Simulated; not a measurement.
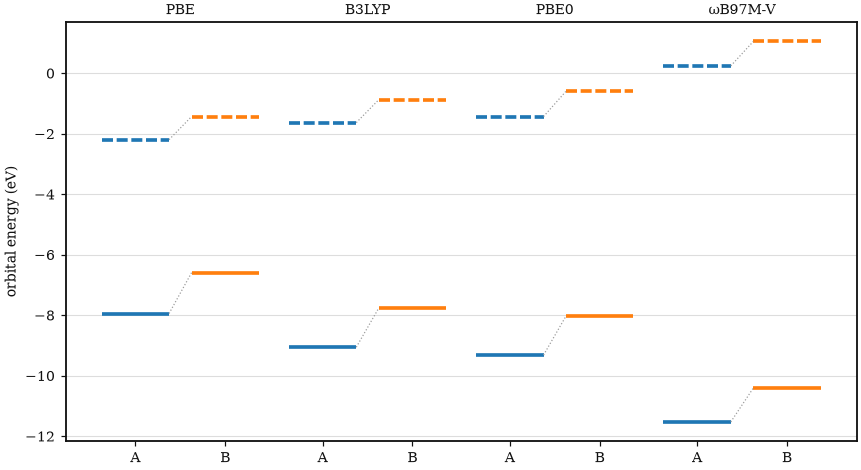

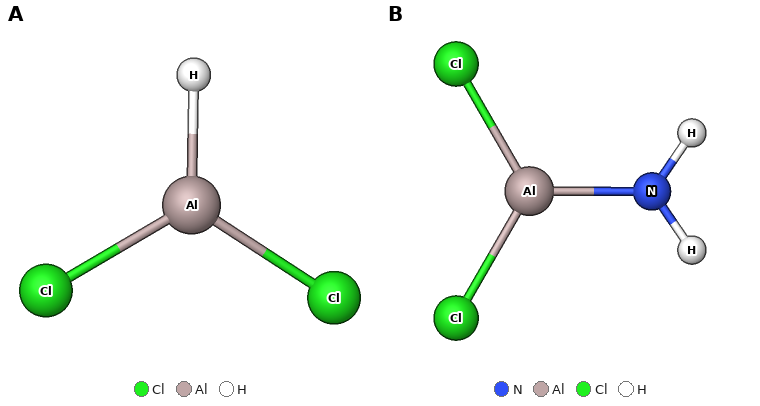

One change: A, AlHCl₂ (SMILES [Cl][AlH][Cl]), becomes B, AlNH₂Cl₂ (SMILES [NH2][Al]([Cl])[Cl]). H on Al is replaced by NH₂. HOMO (solid) and LUMO (dashed) computed in def2-TZVPP at PBE0-D4/def2-TZVP geometries, both minima by their frequencies, gas phase. Empty levels above zero depend strongly on the basis.

What does the change do to HOMO and LUMO?

Answer. PBE: the HOMO rises by 1.35 eV, the LUMO rises by 0.76 eV, and the separation goes from 5.75 to 5.16 eV. B3LYP: the HOMO rises by 1.29 eV, the LUMO rises by 0.76 eV, and the separation goes from 7.42 to 6.89 eV. PBE0: the HOMO rises by 1.29 eV, the LUMO rises by 0.84 eV, and the separation goes from 7.89 to 7.43 eV. ωB97M-V: the HOMO rises by 1.12 eV, the LUMO rises by 0.81 eV, and the separation goes from 11.77 to 11.46 eV.

Do the functionals agree on the effect?

Answer. They agree on the direction for both levels; the HOMO shift lies between 1.12 and 1.35 eV and the LUMO shift between 0.76 and 0.84 eV, while the separations themselves differ by up to 6.3 eV between functionals.
